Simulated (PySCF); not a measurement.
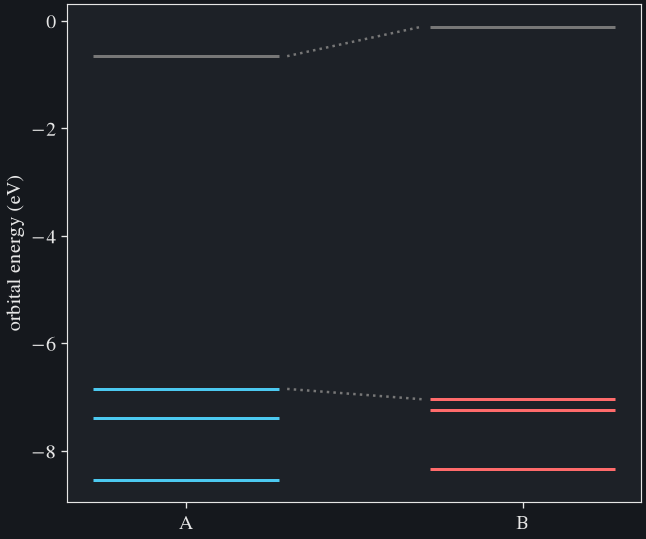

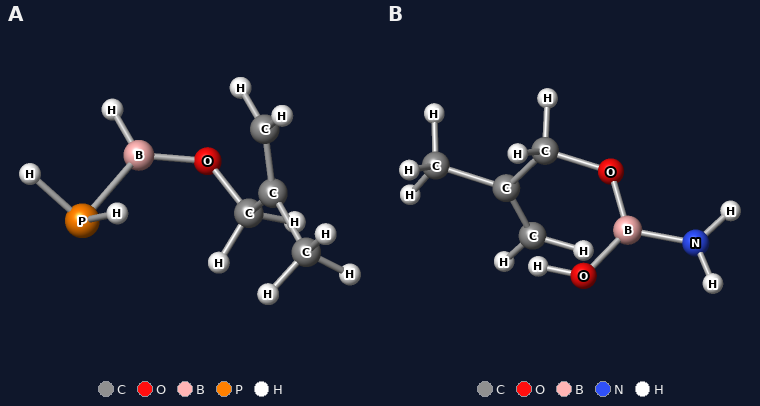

Related molecules: A is C₄H₁₀BOP, SMILES C=C(C)COBP; B is C₄H₁₀BNO₂, SMILES C=C(C)COB(N)O. Frontier orbital energies, B3LYP/def2-SVPD, PySCF, at a GFN2-xTB geometry (no frequency check); drawn are at most three filled levels and, in grey, the LUMO with any level within 0.03 eV of it; dotted lines join the HOMOs and the LUMOs.

### What does the change do to the frontier levels?

From A to B the HOMO falls by 0.19 eV and the LUMO rises by 0.55 eV, so the separation goes from 6.19 to 6.93 eV.

Caveats, for all or some of the runs: one conformer of a flexible molecule; the tight-binding geometry is rougher than a DFT one and adds to the error.

Timing: of two timed runs behind this (TDDFT B3LYP/def2-SVPD; inputs of 17 to 18 atoms), the shorter needed 1.8 min of wall time and the longer 2.1 min, on one thread of Intel Xeon at 2.5 GHz. The hosts were shared, so the times are rough.
